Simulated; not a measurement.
**Run report: HN2Cl, molecular dynamics (part 3 of 5)**

Continued. System: HN2Cl (disordered cell, 12 atoms in the cell). Method: DFT PBE-D3(BJ), scalar-relativistic, plane waves, PAW, no spin polarisation; cutoff 420 eV, 1×1×1 k-mesh, Fermi–Dirac smearing of 0.02 eV. One setting was made poor on purpose. It belongs to a series of runs on one base structure; here: dynamics from the last frame of the run before.

Geometry of the input (Å; fractional positions):
```
6.8894  0.0000  0.0000
0.0000  6.8894  0.0000
0.0000  0.0000  6.8894
Cl 0.3626  0.7525  0.1854
H  0.2227  0.8751  0.2409
Cl 0.3166  0.2490  0.0977
H  0.1979  0.2929  -0.0461
Cl 0.0573  0.5434  0.5507
H  0.1499  0.6759  0.6479
N  0.4968  0.6227  0.7369
N  0.6233  0.5376  0.7088
N  0.7853  0.1834  0.0235
N  0.8434  0.1471  0.1654
N  0.6716  1.1085  0.5890
N  0.5452  1.0606  0.6725
```

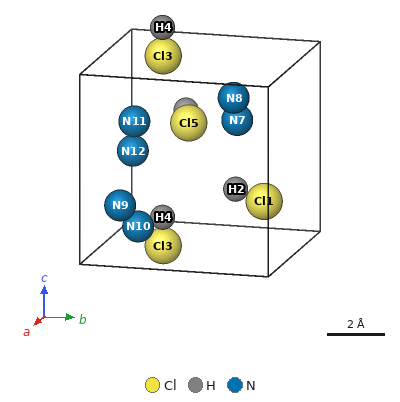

The geometry at step 58 of the log (spheres-only view of the cell of the calculation, seen slightly off an axis; atoms are numbered from 1 in the order of the input).

## Trajectory as extended XYZ, continued
```
12
Lattice="6.8894 0.0000 0.0000 0.0000 6.8894 0.0000 0.0000 0.0000 6.8894" Properties=species:S:1:pos:R:3:forces:R:3 step=27 time_fs=81.0 energy=-5592.60004 temperature=1417.9
Cl    2.0370    5.0215    1.0811    0.0310   0.2811   0.2893
H     3.2957    5.2450    0.9123   -0.0373   0.0098   0.0450
Cl    2.1740    1.9086    0.2742    0.2965   3.9252   3.6550
H     2.1291    1.0681   -0.5225   -0.2949  -4.1160  -3.7492
Cl    0.7808    2.9645    3.7910    0.0984  -0.2638  -0.0879
H     1.2825    1.9235    3.1822   -0.1885   0.4192   0.2152
N     3.5823    4.9529    5.0128   -1.6589   1.2908  -0.7998
N     4.3646    4.2890    5.3701    1.7219  -1.4477   0.7305
N     5.8526    1.0418    0.9990    1.1355  -3.8157  -4.1619
N     5.6380    1.7406    1.7752   -1.3155   3.7429   3.9743
N     4.3777    7.7937    4.3701    3.6442  -0.4171   0.3885
N     3.3148    7.9352    4.2597   -3.4325   0.3912  -0.4990
12
Lattice="6.8894 0.0000 0.0000 0.0000 6.8894 0.0000 0.0000 0.0000 6.8894" Properties=species:S:1:pos:R:3:forces:R:3 step=31 time_fs=93.0 energy=-5592.32944 temperature=1692.6
Cl    1.9908    5.0515    1.0989    1.1050   0.1226   0.0005
H     3.2792    4.9800    0.7670   -1.1159   0.0529   0.3493
Cl    2.1697    1.9218    0.1780    0.1516  -0.9741  -0.5958
H     2.2498    0.7875   -0.4993   -0.1569   0.8390   0.6047
Cl    0.7997    2.8086    3.7950   -0.0866   0.2224  -0.0357
H     1.8900    2.2733    3.3293   -0.3799   0.1396   0.0895
N     3.5731    5.0346    4.9718    6.8813  -5.7039   3.9244
N     4.4240    4.3460    5.4610   -6.8107   5.5227  -4.0012
N     5.9107    1.0096    1.1563    1.5477  -4.0670  -3.0555
N     5.5924    1.8214    1.7743   -1.7150   3.9977   2.8756
N     4.3148    7.8211    4.4438    3.0923  -0.5554   0.8334
N     3.2925    8.0334    4.1644   -2.5129   0.4035  -0.9892
12
Lattice="6.8894 0.0000 0.0000 0.0000 6.8894 0.0000 0.0000 0.0000 6.8894" Properties=species:S:1:pos:R:3:forces:R:3 step=34 time_fs=102.0 energy=-5592.10749 temperature=1211.8
Cl    1.9634    5.0786    1.1177   -0.5638   0.3156   0.4443
H     3.1341    4.7845    0.7215    0.5631  -0.1685  -0.1084
Cl    2.1679    1.9261    0.0972    0.3146  -2.3240  -0.7124
H     2.3138    0.6147   -0.3338   -0.3176   2.1979   0.7646
Cl    0.8160    2.6927    3.7946    0.2708   0.4488  -0.1286
H     2.1082    2.6724    3.5241   -0.9972   0.0515   0.1185
N     3.5968    5.0594    4.9487    7.1114  -5.5570   4.7412
N     4.4426    4.4143    5.5167   -7.0345   5.3798  -4.8012
N     5.9600    0.9675    1.2696   -1.4982   3.1593   1.6843
N     5.5419    1.8956    1.7670    1.3593  -3.2285  -1.8713
N     4.2908    7.8413    4.5079   -2.1750   0.6437  -0.9936
N     3.2885    8.0975    4.0746    2.9670  -0.9187   0.8626
12
Lattice="6.8894 0.0000 0.0000 0.0000 6.8894 0.0000 0.0000 0.0000 6.8894" Properties=species:S:1:pos:R:3:forces:R:3 step=37 time_fs=111.0 energy=-5591.37625 temperature=1121.5
Cl    1.9331    5.1094    1.1425    0.3366  -0.0039   0.0483
H     3.0394    4.5826    0.6983   -0.3227   0.1236   0.2470
Cl    2.1698    1.9111    0.0148   -0.4109   3.4005   0.5561
H     2.3116    0.7310   -0.1197    0.4087  -3.5066  -0.4013
Cl    0.8342    2.5862    3.7923   -0.3938   0.4670   0.0040
H     2.0257    3.0874    3.7490   -0.2792  -0.0119  -0.0328
N     3.7030    5.0200    4.9882  -18.4662  12.9633 -14.1687
N     4.3830    4.5378    5.5060   18.5403 -13.1062  14.0970
N     5.9894    0.9646    1.4111   -1.1837   2.1909   0.6685
N     5.5033    1.9268    1.7213    1.0662  -2.2480  -0.8646
N     4.2501    7.8693    4.5661   -0.9070   0.3438  -0.6490
N     3.3432    8.1393    3.9834    1.6117  -0.6125   0.4955
12
Lattice="6.8894 0.0000 0.0000 0.0000 6.8894 0.0000 0.0000 0.0000 6.8894" Properties=species:S:1:pos:R:3:forces:R:3 step=41 time_fs=123.0 energy=-5592.11131 temperature=1365.8
Cl    1.8969    5.1564    1.1814    0.9091  -0.6415  -0.2248
H     2.8388    4.2975    0.7534   -0.9249   0.7992   0.5531
Cl    2.1707    1.9056   -0.0896    0.2134  -2.1212   0.5194
H     2.3368    0.5551    0.1551   -0.2164   1.9723  -0.2897
Cl    0.8545    2.4660    3.7896   -0.1489   0.8640   0.0585
H     1.5946    3.5201    4.0271   -0.3305  -0.4713  -0.1209
N     3.7337    5.0408    4.9617  -12.5075   7.5515 -11.0288
N     4.4210    4.6150    5.5661   12.5475  -7.7143  10.9885
N     6.0082    0.9843    1.5973   -0.0463  -0.0782  -0.1094
N     5.4624    1.9399    1.6457   -0.0409   0.0138  -0.1499
N     4.2018    7.9136    4.6357    0.3367  -0.0340   0.2223
N     3.4705    8.1675    3.8549    0.2086  -0.1403  -0.4182
12
Lattice="6.8894 0.0000 0.0000 0.0000 6.8894 0.0000 0.0000 0.0000 6.8894" Properties=species:S:1:pos:R:3:forces:R:3 step=44 time_fs=132.0 energy=-5591.69436 temperature=1219.4
Cl    1.8757    5.1898    1.2125   -0.6464   0.9437   0.4708
H     2.5706    4.1842    0.9020    0.5716  -0.8649  -0.1868
Cl    2.1725    1.8826   -0.1642    0.0527  -0.8772   0.6110
H     2.3348    0.6928    0.3978   -0.0411   0.7963  -0.2987
Cl    0.8680    2.3977    3.7888   -0.1522   1.1799   0.2075
H     1.0790    3.6376    4.1900   -0.1279  -0.7915  -0.2579
N     3.6820    5.0807    4.8634    8.6511  -4.6967   8.4763
N     4.5274    4.6375    5.6877   -8.6282   4.5346  -8.4751
N     6.0037    1.0191    1.7260    2.0949  -3.5699   0.3638
N     5.4442    1.9256    1.5834   -2.1665   3.4865  -0.7415
N     4.1631    7.9543    4.6700    1.3346  -0.4229   1.8141
N     3.6049    8.1700    3.7633   -0.9428   0.2820  -1.9835
12
Lattice="6.8894 0.0000 0.0000 0.0000 6.8894 0.0000 0.0000 0.0000 6.8894" Properties=species:S:1:pos:R:3:forces:R:3 step=47 time_fs=141.0 energy=-5592.58148 temperature=1848.7
Cl    1.8499    5.2290    1.2498    0.3530  -1.0575   0.0462
H     2.3550    3.9993    1.0513   -0.4486   1.0299   0.1501
Cl    2.1734    1.8573   -0.2284   -0.0597  -0.3075   0.6279
H     2.3513    0.8430    0.5769    0.0377   0.3410  -0.1972
Cl    0.8768    2.3518    3.7917   -0.1356   0.5706   0.0714
H     0.5354    3.5084    4.2705    0.0552  -0.1941  -0.0783
N     3.7469    5.0433    4.8751    5.0394  -2.1710   5.4271
N     4.5187    4.7288    5.6991   -5.0210   2.0412  -5.4195
N     6.0100    1.0290    1.8533   -2.4656   3.5532  -1.7454
N     5.4115    1.9316    1.5012    2.4615  -3.6575   1.1775
N     4.1332    7.9959    4.7076   -0.8232   0.4483  -3.2435
N     3.7523    8.1634    3.6594    1.0070  -0.5967   3.1836
12
Lattice="6.8894 0.0000 0.0000 0.0000 6.8894 0.0000 0.0000 0.0000 6.8894" Properties=species:S:1:pos:R:3:forces:R:3 step=51 time_fs=153.0 energy=-5591.63686 temperature=1187.2
Cl    1.8192    5.2707    1.3039    0.0329  -1.1985   0.1096
H     1.9454    3.9357    1.2925   -0.0867   1.1817  -0.0501
Cl    2.1695    1.8202   -0.3046    0.2434  -1.3387   2.9917
H     2.4374    1.1097    0.9122   -0.4116   1.3988  -2.3904
Cl    0.8809    2.3183    3.8019   -0.5264   0.8041   0.3364
H    -0.0954    3.0726    4.2676    0.6274  -0.4275  -0.2618
N     3.8486    4.9946    4.9234  -12.0105   2.8361 -14.0732
N     4.4937    4.8388    5.6822   12.0194  -2.9284  14.0901
N     5.9784    1.0897    1.9799   -2.4585   3.3057  -3.2288
N     5.4092    1.8825    1.3831    2.7049  -3.4484   2.3070
N     4.0985    8.0567    4.6955    0.1321   0.1108  -3.4284
N     3.9589    8.1363    3.5789   -0.2662  -0.2958   3.5980
12
Lattice="6.8894 0.0000 0.0000 0.0000 6.8894 0.0000 0.0000 0.0000 6.8894" Properties=species:S:1:pos:R:3:forces:R:3 step=54 time_fs=162.0 energy=-5591.95942 temperature=1647.1
Cl    1.7936    5.2922    1.3484    0.1392   1.4885  -0.0695
H     1.6530    4.0580    1.4433   -0.1869  -1.4630   0.1194
Cl    2.1637    1.7829   -0.3271   -0.9609   0.6313  -1.5240
H     2.4810    1.4990    0.8212    0.7410  -0.6088   2.2057
Cl    0.8742    2.3126    3.8166   -0.4146   0.4759   0.1589
H    -0.3597    2.5722    4.1681    0.6148  -0.0689  -0.0985
N     3.8245    4.9812    4.8461    6.3278  -0.8146   7.9137
N     4.5763    4.8918    5.7844   -6.3209   0.7257  -7.8805
N     5.9345    1.1537    2.0106    1.0083  -1.3554   0.3576
N     5.4414    1.8177    1.3010   -0.5816   1.1790  -1.5481
N     4.1055    8.0961    4.6514    0.6776  -0.1534   1.7286
N     4.0751    8.1109    3.5624   -1.0439  -0.0363  -1.3633
12
Lattice="6.8894 0.0000 0.0000 0.0000 6.8894 0.0000 0.0000 0.0000 6.8894" Properties=species:S:1:pos:R:3:forces:R:3 step=58 time_fs=174.0 energy=-5591.78773 temperature=1056.8
Cl    1.7585    5.3261    1.4094   -0.2470  -0.5344   0.1178
H     1.2477    4.1425    1.6518    0.2014   0.5304  -0.0545
Cl    2.1448    1.7435   -0.3406   -0.8129  -0.0220  -0.7990
H     2.6141    1.8480    0.8074    0.6872   0.0367   1.4299
Cl    0.8515    2.3198    3.8413    0.1352   0.4253  -0.0072
H    -0.3517    1.8909    3.9936    0.1151  -0.0015   0.0799
N     3.8806    4.9258    4.8421    6.4710   0.5391   8.8655
N     4.5990    4.9925    5.8248   -6.4694  -0.6210  -8.8204
N     5.9028    1.2045    1.9812    2.2447  -2.8375   2.9305
N     5.4956    1.7506    1.1567   -1.7848   2.6527  -4.2207
N     4.1714    8.1358    4.6214    0.6458   0.1078   3.4157
N     4.1402    8.0734    3.5443   -1.1864  -0.2754  -2.9375
12
Lattice="6.8894 0.0000 0.0000 0.0000 6.8894 0.0000 0.0000 0.0000 6.8894" Properties=species:S:1:pos:R:3:forces:R:3 step=61 time_fs=183.0 energy=-5591.99193 temperature=1740.2
Cl    1.7303    5.3443    1.4564   -0.5390  -0.6630   0.2597
H     0.9531    4.3359    1.8166    0.5172   0.6103  -0.1931
Cl    2.1214    1.7116   -0.3367    1.3482   1.0127   2.8442
H     2.8164    2.1540    0.8344   -1.3453  -0.9748  -2.2924
Cl    0.8282    2.3337    3.8614   -0.6258  -0.2529   0.0029
H    -0.1311    1.4258    3.8733    0.7642   0.6269  -0.0219
N     3.9356    4.8775    4.8552    5.6858   1.5799   8.4159
N     4.6037    5.0698    5.8420   -5.6868  -1.6632  -8.3639
N     5.9073    1.2142    1.9150    0.2976  -0.3226  -0.6875
N     5.5384    1.7162    1.0080   -0.0009   0.1472  -0.3141
N     4.2563    8.1608    4.6235    0.3738  -0.0534  -0.0345
N     4.1194    8.0387    3.5368   -0.7890  -0.0472   0.3846
12
Lattice="6.8894 0.0000 0.0000 0.0000 6.8894 0.0000 0.0000 0.0000 6.8894" Properties=species:S:1:pos:R:3:forces:R:3 step=64 time_fs=192.0 energy=-5591.80533 temperature=1409.6
Cl    1.6946    5.3570    1.5073    0.6250   0.5726  -0.2622
H     0.7751    4.6111    1.9439   -0.6387  -0.6302   0.3094
Cl    2.1115    1.6927   -0.2991   -2.7112  -2.2111  -2.8351
H     2.7822    2.2428    0.4883    2.8577   2.2296   3.3938
Cl    0.7946    2.3457    3.8813   -0.2167  -0.1524  -0.1957
H     0.3230    1.1366    3.7450    0.1879   0.4728  -0.0145
N     4.0384    4.8625    4.9525   -9.7655  -4.6539 -15.4215
N     4.5607    5.1093    5.7780    9.7619   4.5753  15.4713
N     5.9263    1.2081    1.8136   -1.3091   1.7700  -4.6118
N     5.5835    1.6878    0.8377    1.4131  -1.9134   4.0206
N     4.3667    8.1845    4.6208   -0.7836  -0.5821  -3.2799
N     4.0507    7.9993    3.5535    0.5792   0.5229   3.4256
12
Lattice="6.8894 0.0000 0.0000 0.0000 6.8894 0.0000 0.0000 0.0000 6.8894" Properties=species:S:1:pos:R:3:forces:R:3 step=68 time_fs=204.0 energy=-5592.66574 temperature=2019.6
Cl    1.6469    5.3755    1.5768   -0.8931  -0.2753   0.4957
H     0.5269    4.9196    2.1258    0.9008   0.2419  -0.4525
Cl    2.0915    1.6625   -0.2480    0.5275   0.3126   0.6176
H     2.9416    2.4605    0.3390   -0.2889  -0.3201  -0.1631
Cl    0.7422    2.3513    3.9002   -0.0707  -0.0848  -0.3107
H     1.0350    1.1233    3.5798   -0.0743   0.3567  -0.0151
N     4.0706    4.7821    4.9133    3.7230   2.9635   6.5847
N     4.6086    5.2156    5.8665   -3.7196  -3.0454  -6.5242
N     5.9552    1.1891    1.6137   -1.0482   1.3718  -3.6194
N     5.6493    1.6485    0.6249    1.0131  -1.4727   3.4488
N     4.5161    8.2062    4.5660   -1.3373  -0.6230  -2.2550
N     3.9408    7.9519    3.6377    1.2677   0.5747   2.1932
12
Lattice="6.8894 0.0000 0.0000 0.0000 6.8894 0.0000 0.0000 0.0000 6.8894" Properties=species:S:1:pos:R:3:forces:R:3 step=71 time_fs=213.0 energy=-5591.66054 temperature=1290.2
Cl    1.6043    5.3879    1.6339   -0.2087   0.0204   0.1410
H     0.4590    5.1633    2.2013    0.2438  -0.0428  -0.1110
Cl    2.0832    1.6409   -0.1932    2.0075   1.7002   0.9512
H     3.0449    2.6006    0.1521   -1.7172  -1.7194  -0.6134
Cl    0.7011    2.3464    3.9052    0.5199  -0.5845  -0.5921
H     1.5376    1.3990    3.4750   -0.6755   0.8320   0.2718
N     4.1192    4.7159    4.9123    5.1151   5.8738  10.1376
N     4.6208    5.2962    5.9086   -5.1113  -5.9564 -10.0761
N     5.9717    1.1715    1.4228    1.3209  -2.4753   4.7050
N     5.7027    1.6152    0.4904   -1.4233   2.3967  -4.6951
N     4.6037    8.2097    4.4857    2.1261   0.7934   2.1048
N     3.8778    7.9258    3.7376   -2.1975  -0.8381  -2.2237
12
Lattice="6.8894 0.0000 0.0000 0.0000 6.8894 0.0000 0.0000 0.0000 6.8894" Properties=species:S:1:pos:R:3:forces:R:3 step=75 time_fs=225.0 energy=-5592.26037 temperature=1928.0
Cl    1.5443    5.4074    1.7132    1.5962  -0.0254  -0.7969
H     0.4389    5.4234    2.2714   -1.5464  -0.0080   0.8045
Cl    2.0960    1.6257   -0.1057   -0.6480  -1.0929   0.2949
H     2.9411    2.5385   -0.1443    0.9878   1.1100  -0.0771
Cl    0.6587    2.3273    3.8945    0.5645   0.0494  -0.4578
H     1.8901    2.1335    3.4531   -0.7526   0.0985   0.2195
N     4.2210    4.6644    4.9797    3.3747   6.1419   8.1902
N     4.6011    5.3600    5.9015   -3.3773  -6.2309  -8.1286
N     5.9998    1.1151    1.1967    1.3415  -3.0583   5.5379
N     5.7595    1.5963    0.2812   -1.5048   3.0012  -5.3924
N     4.7097    8.2067    4.3668    2.5076   0.7818   1.2347
N     3.7990    7.8950    3.8720   -2.5433  -0.7674  -1.4288
12
Lattice="6.8894 0.0000 0.0000 0.0000 6.8894 0.0000 0.0000 0.0000 6.8894" Properties=species:S:1:pos:R:3:forces:R:3 step=78 time_fs=234.0 energy=-5591.76865 temperature=1506.1
Cl    1.5053    5.4220    1.7704   -0.9731   0.1242   0.5368
H     0.3339    5.6091    2.3791    1.0349  -0.1538  -0.5324
Cl    2.1088    1.6083   -0.0348    1.3001   1.1312  -0.1690
H     2.9586    2.6021   -0.3499   -0.9552  -1.0925   0.3152
Cl    0.6404    2.3140    3.8746    0.4621   0.3706  -0.3108
H     1.8335    2.7450    3.5298   -0.5968  -0.2049   0.1084
N     4.3184    4.7001    5.1065   -6.4241 -16.2701 -18.5321
N     4.5656    5.3281    5.8241    6.4158  16.1857  18.5875
N     6.0207    1.0477    1.0528   -0.6857   1.2158  -2.2285
N     5.7926    1.6029    0.1055    0.4885  -1.2726   2.4492
N     4.7840    8.1973    4.2591   -2.7065  -0.8767  -0.8643
N     3.7421    7.8787    3.9792    2.6399   0.8431   0.6400
12
Lattice="6.8894 0.0000 0.0000 0.0000 6.8894 0.0000 0.0000 0.0000 6.8894" Properties=species:S:1:pos:R:3:forces:R:3 step=81 time_fs=243.0 energy=-5592.34702 temperature=1536.2
Cl    1.4594    5.4362    1.8320    0.0564  -0.0793   0.0503
H     0.3681    5.7934    2.4192   -0.0062   0.0578  -0.0276
Cl    2.1364    1.5979    0.0426    1.2882   1.3254  -0.7124
H     2.8519    2.5558   -0.6041   -0.9432  -1.2573   0.8337
Cl    0.6337    2.3087    3.8473    0.6564   0.9672  -0.2093
H     1.5189    3.2824    3.6571   -0.6262  -0.7298   0.0119
N     4.3630    4.5869    5.0739    1.8954   7.4792   7.3858
N     4.5827    5.4398    5.9098   -1.9223  -7.5956  -7.3232
N     6.0275    0.9838    0.8868   -0.8080   1.9963  -3.0357
N     5.8293    1.6025   -0.0384    0.5829  -2.0390   3.2813
N     4.8089    8.1684    4.1234   -1.8112  -0.5972  -0.1658
N     3.7310    7.8799    4.1015    1.6378   0.4724  -0.0889
12
Lattice="6.8894 0.0000 0.0000 0.0000 6.8894 0.0000 0.0000 0.0000 6.8894" Properties=species:S:1:pos:R:3:forces:R:3 step=85 time_fs=255.0 energy=-5591.24006 temperature=1386.0
Cl    1.3979    5.4549    1.9178    1.3586  -0.9053  -0.6060
H     0.4347    6.0396    2.4340   -1.3738   0.9305   0.6295
Cl    2.1918    1.5973    0.1392   -0.9213  -2.0375   2.8518
H     2.5902    2.3005   -0.7398    1.1974   2.1394  -2.7437
Cl    0.6425    2.3312    3.8049    0.2315   0.5778   0.0295
H     0.8177    3.6245    3.8117    0.0429  -0.3670  -0.1416
N     4.4561    4.5052    5.1258    1.2187  10.8442   8.7626
N     4.5705    5.5096    5.9347   -1.2565 -11.0010  -8.7197
N     6.0221    0.9007    0.6562   -0.3879   1.2312  -1.4901
N     5.8733    1.5954   -0.2039    0.1691  -1.2406   1.7318
N     4.7882    8.1057    3.9361    0.0565  -0.1822  -0.2100
N     3.7544    7.8940    4.2487   -0.3353   0.0105  -0.0941
12
Lattice="6.8894 0.0000 0.0000 0.0000 6.8894 0.0000 0.0000 0.0000 6.8894" Properties=species:S:1:pos:R:3:forces:R:3 step=88 time_fs=264.0 energy=-5592.59523 temperature=1699.9
Cl    1.3550    5.4642    1.9838   -1.0442   0.8789   0.6085
H     0.4163    6.3195    2.4370    1.0079  -0.8265  -0.6072
Cl    2.2376    1.5925    0.2253    0.6552   1.3015  -2.0646
H     2.4521    2.2260   -1.0160   -0.4712  -1.1749   2.2093
Cl    0.6562    2.3685    3.7731   -0.0010   0.7981   0.1080
H     0.2724    3.6260    3.8667    0.2633  -0.7283  -0.1356
N     4.5329    4.5691    5.2611   -0.1951  -7.7291  -5.3977
N     4.5528    5.4275    5.8606    0.1633   7.5743   5.4280
N     6.0081    0.8529    0.4693    0.5706  -4.4492   4.8206
N     5.9016    1.5737   -0.3012   -0.7498   4.4552  -4.5986
N     4.7329    8.0390    3.7988    1.6050   0.0408  -1.1307
N     3.7949    7.9130    4.3361   -1.8041  -0.1409   0.7600
```

The PBE-D3(BJ) dynamics run behind this (12 atoms in its input) took 8.9 min (wall time) on one thread of Arm Neoverse V1. Command: `dft run input.yaml --threads 1 --pin off --max-ram 3072MiB --backend cpu --events-out ev --progress --plain --runs-dir out`. The host was shared, and the program was a development build.
